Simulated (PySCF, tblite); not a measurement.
# C5H9NO: Lewis adducts, part 2 of 3

tblite 0.8.0 and PySCF 2.14.0. Atoms count from 0. Earlier steps stand in the parts before.

### Step 8. Relaxing the molecule at PBE0-D3(BJ)/ma-def2-SVP

This step treats C5H10NO−, `C/C=C(\[O-])N(C)C`.

The job: settings as JSON, then the geometry in Å.

```
{"job": {"xc": "PBE0", "basis": "ma-def2-SVP", "d3": "d3bj", "grid": 1, "kind": "geom"}, "charge": -1, "multiplicity": 1}
C      2.868811    -0.412417    -0.575884
C      1.369073    -0.406958    -0.601694
C      0.654979     0.022298     0.473028
O      1.112839     0.492695     1.550597
N     -0.816510    -0.083038     0.432684
C     -1.482624    -0.478252    -0.771858
C     -1.477292     1.007060     1.095773
H      3.192816    -0.015819     0.384399
H      3.293492    -1.422244    -0.693217
H      0.908659    -0.780060    -1.505903
H     -1.398956     0.260448    -1.594000
H     -1.083930    -1.429207    -1.123022
H     -2.550898    -0.614864    -0.556869
H     -1.696600     1.855242     0.418160
H     -2.424999     0.673973     1.540807
H     -0.799761     1.342003     1.881837
H      3.307396     0.209131    -1.372454
```

The log of the run:

```text
step   0  E = -325.93186116  max force = 0.024071
step   1  E = -325.93426094  max force = 0.003747
step   2  E = -325.93434793  max force = 0.000649
step   3  E = -325.93435831  max force = 0.000383
optimisation converged
```

It took 31 s on 1 thread of Intel Xeon 6975P-C, shared host; peak memory 0.71 GiB.

Relaxation path:

| step | energy from step 0 (eV) | largest force component (eV/Å) |
| --- | --- | --- |
| 0 | 0.0000 | 1.2378 |
| 1 | -0.0653 | 0.1927 |
| 2 | -0.0677 | 0.0334 |
| 3 | -0.0680 | 0.0197 |

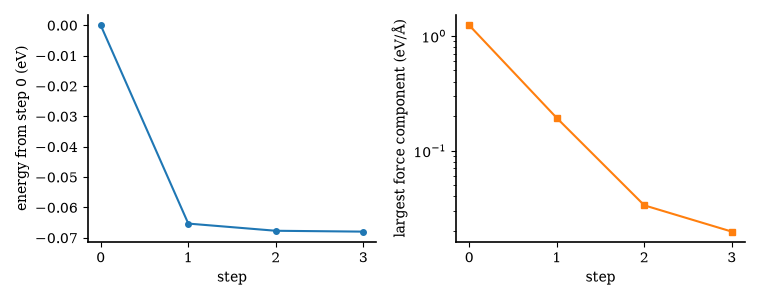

Energy and largest force along the relaxation.

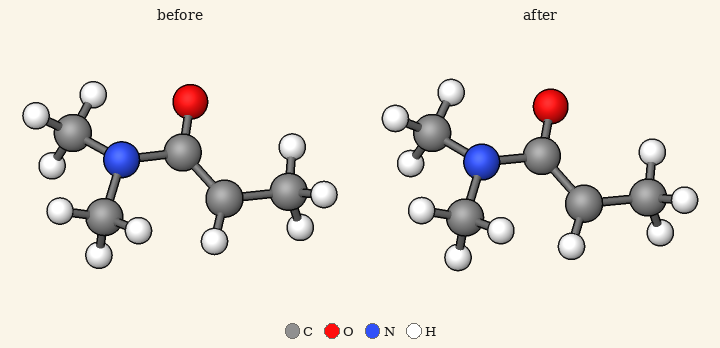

The geometry before (left) and after (right).

Distances of close pairs at the start and the end, largest changes first:

| bond | before (Å) | after (Å) | change (Å) |
| --- | --- | --- | --- |
| C1–C2 | 1.360 | 1.393 | +0.034 |
| C2–N4 | 1.476 | 1.450 | -0.026 |
| C0–H7 | 1.088 | 1.102 | +0.014 |
| C5–H11 | 1.089 | 1.101 | +0.011 |
| C1–H9 | 1.081 | 1.092 | +0.011 |
| C6–H13 | 1.108 | 1.118 | +0.011 |
| C0–H8 | 1.102 | 1.112 | +0.010 |
| C0–H16 | 1.101 | 1.111 | +0.010 |

The next job starts from the end point, and lists it.

| at the end point | value |
| --- | --- |
| point group (found at 0.08 Å tolerance) | C1 |
| rotational constants (GHz, main isotopes) | 4.679, 1.875, 1.397 |

### Step 9. Single point (C5H10NO−, C/C=C(\[O-])N(C)C): wB97X-D3(BJ)/ma-def2-SVP

Geometry: PBE0-D3(BJ)/ma-def2-SVP.

The job: settings as JSON, then the geometry in Å.

```
{"job": {"kind": "sp", "xc": "wB97X", "basis": "ma-def2-SVP", "d3": "d3bj", "grid": 2}, "charge": -1, "multiplicity": 1}
C      2.862908    -0.396800    -0.644677
C      1.366606    -0.395589    -0.656560
C      0.657097     0.062540     0.451772
O      1.150603     0.558297     1.503789
N     -0.789338    -0.039628     0.434765
C     -1.465607    -0.508581    -0.730532
C     -1.486480     0.985537     1.150678
H      3.204136     0.001324     0.325122
H      3.316870    -1.405159    -0.763048
H      0.855067    -0.749101    -1.554277
H     -1.431760     0.206590    -1.588415
H     -1.025253    -1.456665    -1.074652
H     -2.529688    -0.693221    -0.495461
H     -1.701588     1.885535     0.522763
H     -2.454665     0.613968     1.537639
H     -0.848197     1.297084     1.989086
H      3.321136     0.236324    -1.434918
```

The log of the run:

```text
coarse grid: 13784 points
cycle   1  E = -326.2314322826  dE =  9.909e-01  |g| = 8.477e-01  |ddm| = 5.213e+00
cycle   2  E = -326.1522444699  dE =  7.919e-02  |g| = 1.133e+00  |ddm| = 7.096e+00
cycle   3  E = -326.3968600348  dE = -2.446e-01  |g| = 1.074e-01  |ddm| = 5.297e+00
cycle   4  E = -326.3993053165  dE = -2.445e-03  |g| = 4.829e-02  |ddm| = 2.678e-01
cycle   5  E = -326.3999366680  dE = -6.314e-04  |g| = 5.712e-03  |ddm| = 1.671e-01
cycle   6  E = -326.3999603228  dE = -2.365e-05  |g| = 2.572e-03  |ddm| = 5.751e-02
cycle   7  E = -326.3999645964  dE = -4.274e-06  |g| = 1.008e-03  |ddm| = 2.377e-02
final grid: 131960 points
cycle   8  E = -326.4435262364  dE = -1.828e-05  |g| = 5.403e-03  |ddm| = 6.370e-02
cycle   9  E = -326.4435235412  dE =  2.695e-06  |g| = 6.833e-03  |ddm| = 2.082e-02
cycle  10  E = -326.4435321014  dE = -8.560e-06  |g| = 3.971e-04  |ddm| = 1.310e-02
cycle  11  E = -326.4435321513  dE = -4.990e-08  |g| = 1.764e-04  |ddm| = 2.166e-03
cycle  12  E = -326.4435321644  dE = -1.317e-08  |g| = 3.510e-05  |ddm| = 1.735e-03
cycle  13  E = -326.4435321657  dE = -1.329e-09  |g| = 2.226e-05  |ddm| = 7.668e-04
converged SCF energy = -326.4435321657
```

It took 7.3 s on 1 thread of Intel Xeon 6975P-C, shared host; peak memory 0.91 GiB.

### Step 10. Single point (C5H10NO−, C/C=C(\[O-])N(C)C): wB97X-D3(BJ)/ma-def2-SVP in dichloromethane

Geometry: PBE0-D3(BJ)/ma-def2-SVP.

Settings changed since step 9:

```diff
@@ -1,2 +1,2 @@
-{"job": {"kind": "sp", "xc": "wB97X", "basis": "ma-def2-SVP", "d3": "d3bj", "grid": 2}, "charge": -1, "multiplicity": 1}
+{"job": {"kind": "sp", "xc": "wB97X", "basis": "ma-def2-SVP", "d3": "d3bj", "grid": 2, "solvent": "dichloromethane"}, "charge": -1, "multiplicity": 1}
 C      2.862908    -0.396800    -0.644677
```

The log of the run:

```text
final grid: 131960 points
cycle   1  E = -326.5277579412  dE = -3.484e-03  |g| = 3.875e-02  |ddm| = 9.560e-01
cycle   2  E = -326.5280847129  dE = -3.268e-04  |g| = 3.217e-02  |ddm| = 1.972e-01
cycle   3  E = -326.5283047820  dE = -2.201e-04  |g| = 7.771e-03  |ddm| = 6.183e-02
cycle   4  E = -326.5283288217  dE = -2.404e-05  |g| = 3.635e-03  |ddm| = 3.772e-02
cycle   5  E = -326.5283353356  dE = -6.514e-06  |g| = 7.981e-04  |ddm| = 2.156e-02
cycle   6  E = -326.5283356908  dE = -3.552e-07  |g| = 3.654e-04  |ddm| = 5.800e-03
cycle   7  E = -326.5283357598  dE = -6.898e-08  |g| = 1.202e-04  |ddm| = 2.899e-03
cycle   8  E = -326.5283357727  dE = -1.287e-08  |g| = 4.148e-05  |ddm| = 1.390e-03
cycle   9  E = -326.5283357740  dE = -1.280e-09  |g| = 1.553e-05  |ddm| = 2.552e-04
converged SCF energy = -326.5283357740
```

It took 7.9 s on 1 thread of Intel Xeon 6975P-C, shared host; peak memory 1.1 GiB.

### Step 11. Single point (C5H9NO): wB97X-D3(BJ)/ma-def2-SVP in dichloromethane

Geometry: PBE0-D3(BJ)/ma-def2-SVP.

The job: settings as JSON, then the geometry in Å.

```
{"job": {"kind": "sp", "xc": "wB97X", "basis": "ma-def2-SVP", "d3": "d3bj", "grid": 2, "solvent": "dichloromethane"}, "charge": 0, "multiplicity": 1}
C      2.772658    -0.715701    -0.391928
C      1.456749    -0.580672    -0.574976
C      0.644773     0.179003     0.424441
O      1.185571     0.742490     1.365254
N     -0.712507     0.224968     0.240704
C     -1.434346    -0.408409    -0.836443
C     -1.500396     1.052036     1.123406
H      3.244663    -0.278678     0.492632
H      3.396972    -1.253039    -1.109440
H      0.986307    -1.005123    -1.463324
H     -1.569019     0.263444    -1.704150
H     -0.942902    -1.326856    -1.175484
H     -2.434293    -0.693012    -0.476212
H     -2.015920     1.846544     0.556203
H     -2.262639     0.450275     1.646391
H     -0.834881     1.510885     1.862760
```

The log of the run:

```text
final grid: 126592 points
cycle   1  E = -325.8256419878  dE = -1.384e-03  |g| = 3.554e-02  |ddm| = 4.266e-01
cycle   2  E = -325.8256663298  dE = -2.434e-05  |g| = 3.996e-02  |ddm| = 9.499e-02
cycle   3  E = -325.8259724626  dE = -3.061e-04  |g| = 5.479e-03  |ddm| = 5.021e-02
cycle   4  E = -325.8259886606  dE = -1.620e-05  |g| = 1.835e-03  |ddm| = 2.023e-02
cycle   5  E = -325.8259909370  dE = -2.276e-06  |g| = 6.271e-04  |ddm| = 7.235e-03
cycle   6  E = -325.8259911778  dE = -2.409e-07  |g| = 2.167e-04  |ddm| = 2.970e-03
cycle   7  E = -325.8259912086  dE = -3.075e-08  |g| = 1.030e-04  |ddm| = 1.410e-03
cycle   8  E = -325.8259912127  dE = -4.140e-09  |g| = 1.972e-05  |ddm| = 3.904e-04
converged SCF energy = -325.8259912127
```

Wall time 6.8 s (1 thread of Intel Xeon 6975P-C, shared host); peak memory 1 GiB.

### Step 12. Relaxing the molecule with GFN2-xTB

This step treats C₅H₁₀NO−, `C=C[C@@H]([O-])N(C)C`.

The job: settings as JSON, then the geometry in Å.

```
{"job": {"kind": "relax", "xc": "GFN2-xTB", "basis": "xTB"}, "charge": -1, "multiplicity": 1}
C      2.788900    -0.721800    -0.397200
C      1.446000    -0.572000    -0.598000
C      0.662200     0.171400     0.427600
O      1.183100     0.757100     1.344700
N     -0.715700     0.221100     0.252000
C     -1.445300    -0.410100    -0.845200
C     -1.500000     1.057900     1.112400
H      3.256100    -0.269700     0.497700
H      3.406000    -1.259900    -1.110700
H      0.976900    -1.007800    -1.458000
H     -1.575900     0.259500    -1.711000
H     -0.951400    -1.333600    -1.175600
H     -2.445500    -0.690700    -0.459600
H     -2.008500     1.844600     0.547300
H     -2.270100     0.467200     1.646900
H     -0.841300     1.512800     1.883800
H      0.549500    -0.664400     1.123400
```

The log of the run:

```text
step      E/eV     max force
  0    -620.49977   11.303
  1    -621.87015    5.475
  2    -622.39411    3.290
  3    -623.05493    1.573
  4    -623.13541    1.272
  5    -623.21983    0.575
  6    -623.24567    0.441
  7    -623.27075    0.318
  8    -623.28583    0.335
  9    -623.30087    0.395
 10    -623.32069    0.433
 11    -623.34156    0.429
 12    -623.36192    0.416
 13    -623.38520    0.391
 14    -623.41115    0.406
 15    -623.42957    0.277
 16    -623.43912    0.189
 17    -623.44442    0.214
 18    -623.44901    0.214
 19    -623.45422    0.186
 20    -623.45873    0.153
 21    -623.46266    0.138
 22    -623.46701    0.167
 23    -623.47279    0.228
 24    -623.48000    0.279
 25    -623.48741    0.274
 26    -623.49353    0.191
 27    -623.49837    0.186
 28    -623.50340    0.259
 29    -623.50852    0.286
 30    -623.51277    0.224
 31    -623.51605    0.145
 32    -623.51881    0.120
 33    -623.52118    0.145
 34    -623.52373    0.147
 35    -623.52628    0.141
 36    -623.53027    0.182
 37    -623.53565    0.214
 38    -623.54181    0.252
 39    -623.54714    0.230
 40    -623.55189    0.217
 41    -623.55655    0.163
 42    -623.56161    0.250
 43    -623.56627    0.249
 44    -623.56951    0.156
 45    -623.57167    0.158
 46    -623.57340    0.126
 47    -623.57491    0.138
 48    -623.57662    0.095
 49    -623.57855    0.141
 50    -623.58089    0.167
 51    -623.58364    0.159
 52    -623.58646    0.142
 53    -623.58906    0.120
 54    -623.59111    0.133
 55    -623.59301    0.162
 56    -623.59492    0.137
 57    -623.59780    0.102
 58    -623.59945    0.122
 59    -623.60286    0.151
 60    -623.60586    0.115
 61    -623.60880    0.148
 62    -623.61192    0.132
 63    -623.61524    0.154
 64    -623.61821    0.158
 65    -623.62067    0.139
 66    -623.62273    0.112
 67    -623.62491    0.107
 68    -623.62671    0.125
 69    -623.62883    0.102
 70    -623.63035    0.087
 71    -623.63139    0.063
 72    -623.63208    0.059
 73    -623.63274    0.066
 74    -623.63353    0.069
 75    -623.63427    0.065
 76    -623.63470    0.061
 77    -623.63502    0.032
 78    -623.63518    0.030
 79    -623.63531    0.024
 80    -623.63540    0.021
 81    -623.63546    0.022
 82    -623.63553    0.020
 83    -623.63562    0.021
 84    -623.63571    0.024
 85    -623.63580    0.026
 86    -623.63590    0.026
 87    -623.63603    0.030
 88    -623.63621    0.034
 89    -623.63640    0.042
 90    -623.63659    0.046
 91    -623.63681    0.042
 92    -623.63710    0.046
 93    -623.63739    0.050
 94    -623.63760    0.031
 95    -623.63769    0.019
 96    -623.63774    0.017
 97    -623.63781    0.020
 98    -623.63789    0.024
 99    -623.63798    0.021
100    -623.63807    0.024
101    -623.63817    0.027
102    -623.63831    0.036
103    -623.63853    0.042
104    -623.63876    0.041
105    -623.63892    0.034
106    -623.63902    0.024
107    -623.63909    0.027
108    -623.63919    0.024
109    -623.63929    0.037
110    -623.63935    0.021
111    -623.63938    0.013
112    -623.63940    0.012
113    -623.63943    0.013
114    -623.63947    0.022
115    -623.63953    0.028
116    -623.63962    0.028
117    -623.63972    0.024
118    -623.63981    0.021
119    -623.63988    0.017
120    -623.63995    0.019
121    -623.63999    0.018
122    -623.64002    0.012
123    -623.64003    0.009
```

Step by step: (not every step is listed)

| step | energy from step 0 (eV) | largest force (eV/Å) |
| --- | --- | --- |
| 0 | 0.0000 | 11.3026 |
| 1 | -1.3704 | 5.4754 |
| 2 | -1.8943 | 3.2899 |
| 3 | -2.5552 | 1.5728 |
| 4 | -2.6356 | 1.2718 |
| 5 | -2.7201 | 0.5745 |
| 6 | -2.7459 | 0.4410 |
| 7 | -2.7710 | 0.3183 |
| 8 | -2.7861 | 0.3354 |
| 19 | -2.9544 | 0.1861 |
| 30 | -3.0130 | 0.2241 |
| 41 | -3.0568 | 0.1630 |
| 52 | -3.0867 | 0.1422 |
| 63 | -3.1155 | 0.1535 |
| 74 | -3.1338 | 0.0693 |
| 85 | -3.1360 | 0.0264 |
| 96 | -3.1380 | 0.0175 |
| 107 | -3.1393 | 0.0269 |
| 118 | -3.1400 | 0.0212 |
| 119 | -3.1401 | 0.0175 |
| 120 | -3.1402 | 0.0191 |
| 121 | -3.1402 | 0.0180 |
| 122 | -3.1403 | 0.0121 |
| 123 | -3.1403 | 0.0090 |

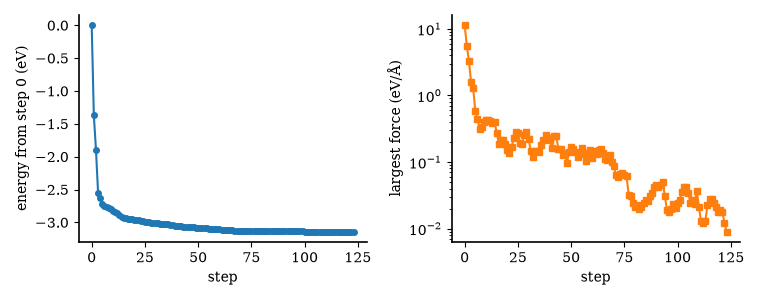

Energy and largest force along the relaxation.

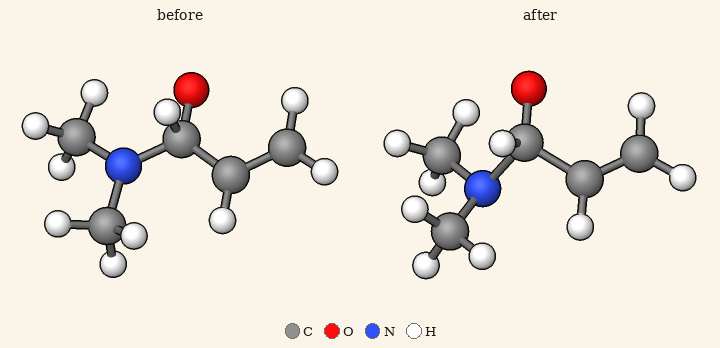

Before and after, at one scale.

Close pairs (by a distance rule), those that changed most:

| bond | before (Å) | after (Å) | change (Å) |
| --- | --- | --- | --- |
| C2–N4 | 1.390 | 1.571 | +0.181 |
| C2–O3 | 1.206 | 1.279 | +0.073 |
| C2–H16 | 1.093 | 1.165 | +0.072 |
| C0–C1 | 1.366 | 1.319 | -0.047 |
| C1–C2 | 1.490 | 1.535 | +0.046 |
| N4–C5 | 1.461 | 1.432 | -0.029 |
| C0–H7 | 1.106 | 1.078 | -0.028 |
| C6–H15 | 1.112 | 1.094 | -0.017 |

The final coordinates are the input of the step that follows.

### Step 13. Vibrational analysis with GFN2-xTB

The job: settings as JSON, then the geometry in Å.

```
{"job": {"kind": "ir", "xc": "GFN2-xTB", "basis": "xTB"}, "charge": -1, "multiplicity": 1}
C      2.828761    -0.418286    -0.337720
C      1.533859    -0.612520    -0.494347
C      0.531315    -0.381432     0.645360
O      0.973404     0.194448     1.698650
N     -0.640948     0.380929    -0.071477
C     -1.591694    -0.491626    -0.693251
C     -1.270263     1.304867     0.830309
H      3.185276    -0.048895     0.610562
H      3.566800    -0.600696    -1.111377
H      1.130267    -0.981734    -1.432263
H     -2.315076     0.100557    -1.270501
H     -1.085939    -1.171840    -1.380390
H     -2.166261    -1.108710     0.032518
H     -1.648809     2.180437     0.287385
H     -2.106849     0.856621     1.399849
H     -0.487599     1.598446     1.536622
H      0.078838    -1.438965     0.830479
```

The log of the run:

```text
mode    cm-1     km/mol
  1      51.4      4.76
  2      73.9      0.89
  3     185.6      3.41
  4     208.2      2.49
  5     212.2      6.43
  6     282.6      7.86
  7     319.5      1.90
  8     353.1     14.62
  9     402.9      8.11
 10     492.6     12.72
 11     520.7     10.54
 12     660.0     50.10
 13     767.5    144.12
 14     844.0     30.73
 15     864.7     34.44
 16     963.4    101.20
 17    1008.6      7.74
 18    1020.1      6.56
 19    1044.2      1.25
 20    1088.8      4.42
 21    1134.4     13.45
 22    1197.2     80.64
 23    1222.1     26.46
 24    1251.4     69.07
 25    1269.9      8.45
 26    1310.2    203.05
 27    1357.5     26.85
 28    1381.9     39.42
 29    1402.6    220.12
 30    1411.5      2.36
 31    1471.0     12.71
 32    1495.3     13.62
 33    1502.9      1.55
 34    1506.7     10.50
 35    1691.5      6.29
 36    2052.4    562.95
 37    2685.7    172.17
 38    2755.9    231.50
 39    2869.7     45.30
 40    2879.9    298.28
 41    2931.0     19.71
 42    2971.3     71.84
 43    2979.5     94.32
 44    2999.1    236.92
 45    3095.3     34.14
ZPE 360.014  H(298)-E 385.405  G(298)-E 274.839 kJ/mol  S 370.84 J/(mol K)
```

Which atoms move in the most intense modes:

| cm⁻¹ | km/mol | atoms |
| --- | --- | --- |
| 768 | 144.1 | C2 56 %, C1 13 % |
| 1310 | 203.1 | C2 38 %, O3 28 % |
| 1403 | 220.1 | H8 20 %, C2 17 %, H7 17 % |
| 2052 | 563.0 | H16 95 % |
| 2686 | 172.2 | H12 91 % |
| 2756 | 231.5 | H14 89 % |
| 2880 | 298.3 | H13 62 %, H10 29 % |
| 2999 | 236.9 | H8 53 %, H9 36 % |

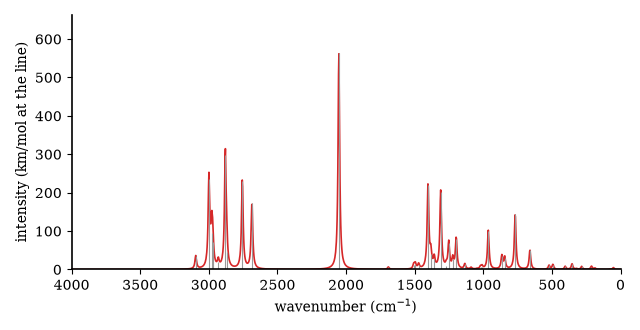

The infrared spectrum from these modes, unscaled. Lines are broadened to a width of 14 cm⁻¹ (Lorentzian).

### Step 14. Relaxing the molecule at PBE0-D3(BJ)/ma-def2-SVP

This step treats C₅H₁₀NO−, `C=C[C@@H]([O-])N(C)C`.

Settings changed since step 13:

```diff
@@ -1,2 +1,2 @@
-{"job": {"kind": "ir", "xc": "GFN2-xTB", "basis": "xTB"}, "charge": -1, "multiplicity": 1}
+{"job": {"xc": "PBE0", "basis": "ma-def2-SVP", "d3": "d3bj", "grid": 1, "kind": "geom"}, "charge": -1, "multiplicity": 1}
 C      2.828761    -0.418286    -0.337720
```

The log of the run:

```text
step   0  E = -325.88716823  max force = 0.016414
step   1  E = -325.88984185  max force = 0.004241
step   2  E = -325.89001089  max force = 0.001455
step   3  E = -325.89007346  max force = 0.000942
step   4  E = -325.89009346  max force = 0.000311
step   5  E = -325.89009698  max force = 0.000205
optimisation converged
```

Wall time 46 s (1 thread of Intel Xeon 6975P-C, shared host); peak memory 0.72 GiB.

Relaxation path:

| step | energy from step 0 (eV) | largest force component (eV/Å) |
| --- | --- | --- |
| 0 | 0.0000 | 0.8440 |
| 1 | -0.0728 | 0.2181 |
| 2 | -0.0774 | 0.0748 |
| 3 | -0.0791 | 0.0484 |
| 4 | -0.0796 | 0.0160 |
| 5 | -0.0797 | 0.0105 |

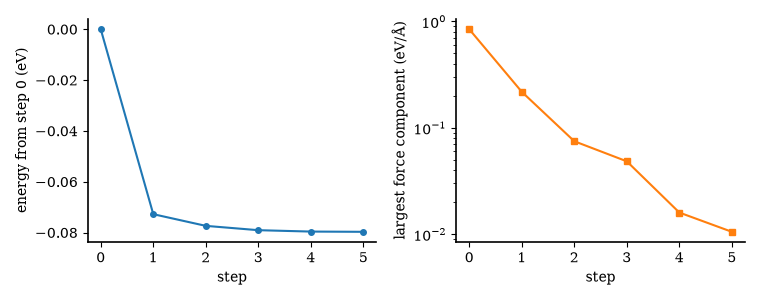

Energy and force, step by step.

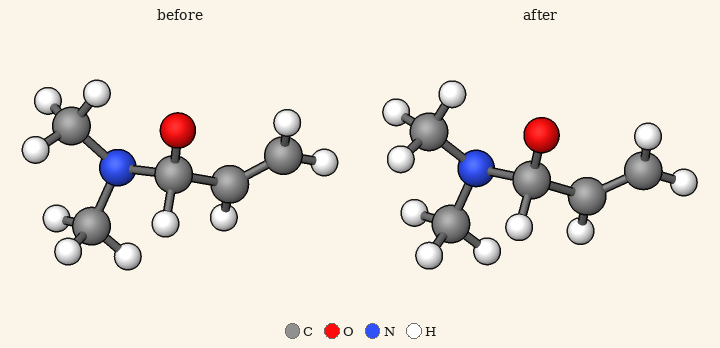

The geometry before (left) and after (right).

Distances of close pairs at the start and the end, largest changes first:

| bond | before (Å) | after (Å) | change (Å) |
| --- | --- | --- | --- |
| C2–N4 | 1.571 | 1.541 | -0.030 |
| C2–O3 | 1.279 | 1.299 | +0.019 |
| C0–H7 | 1.078 | 1.096 | +0.018 |
| C0–C1 | 1.319 | 1.335 | +0.016 |
| C6–H14 | 1.107 | 1.121 | +0.014 |
| C1–H9 | 1.086 | 1.100 | +0.014 |
| C0–H8 | 1.085 | 1.096 | +0.011 |
| C5–H11 | 1.091 | 1.101 | +0.010 |

The next job starts from the end point, and lists it.

| at the end point | value |
| --- | --- |
| point group (found at 0.08 Å tolerance) | C1 |
| rotational constants (GHz, main isotopes) | 4.512, 1.932, 1.476 |

### Step 15. Single point (C5H10NO−, C=C[C@@H]([O-])N(C)C): wB97X-D3(BJ)/ma-def2-SVP

Geometry: PBE0-D3(BJ)/ma-def2-SVP.

The job: settings as JSON, then the geometry in Å.

```
{"job": {"kind": "sp", "xc": "wB97X", "basis": "ma-def2-SVP", "d3": "d3bj", "grid": 2}, "charge": -1, "multiplicity": 1}
C      2.801498    -0.598784    -0.398615
C      1.477518    -0.716557    -0.524758
C      0.527888    -0.356198     0.626922
O      1.089825     0.207017     1.653325
N     -0.601592     0.479697    -0.005484
C     -1.525739    -0.289550    -0.776614
C     -1.270650     1.271516     0.983766
H      3.186948    -0.199882     0.547144
H      3.498584    -0.871913    -1.198924
H      1.050978    -1.118178    -1.455353
H     -2.253805     0.366248    -1.289964
H     -1.009508    -0.875802    -1.552992
H     -2.114288    -1.018124    -0.157826
H     -1.868620     2.070636     0.505469
H     -1.964315     0.671336     1.628376
H     -0.504542     1.704062     1.643580
H      0.003084    -1.358968     0.870208
```

The log of the run:

```text
coarse grid: 13784 points
cycle   1  E = -326.1655141310  dE =  9.137e-01  |g| = 9.136e-01  |ddm| = 4.648e+00
cycle   2  E = -326.0040286113  dE =  1.615e-01  |g| = 1.324e+00  |ddm| = 1.589e+01
cycle   3  E = -326.3542951203  dE = -3.503e-01  |g| = 9.548e-02  |ddm| = 1.307e+01
cycle   4  E = -326.3560340875  dE = -1.739e-03  |g| = 5.409e-02  |ddm| = 5.139e-01
cycle   5  E = -326.3567291686  dE = -6.951e-04  |g| = 1.167e-02  |ddm| = 2.133e-01
cycle   6  E = -326.3567714075  dE = -4.224e-05  |g| = 3.762e-03  |ddm| = 1.145e-01
cycle   7  E = -326.3567781903  dE = -6.783e-06  |g| = 9.504e-04  |ddm| = 5.467e-02
final grid: 131960 points
cycle   8  E = -326.4011086901  dE = -1.947e-05  |g| = 4.639e-03  |ddm| = 5.134e-02
cycle   9  E = -326.4011076895  dE =  1.001e-06  |g| = 5.444e-03  |ddm| = 3.057e-02
cycle  10  E = -326.4011131384  dE = -5.449e-06  |g| = 4.245e-04  |ddm| = 1.881e-02
cycle  11  E = -326.4011131902  dE = -5.178e-08  |g| = 1.996e-04  |ddm| = 2.474e-03
cycle  12  E = -326.4011132062  dE = -1.596e-08  |g| = 6.234e-05  |ddm| = 1.499e-03
cycle  13  E = -326.4011132079  dE = -1.751e-09  |g| = 2.238e-05  |ddm| = 4.954e-04
converged SCF energy = -326.4011132079
```

Run time: 7.4 s. Hardware: 1 thread of Intel Xeon 6975P-C, shared host; peak memory 0.91 GiB.

(Part 2 of 3 ends here.)
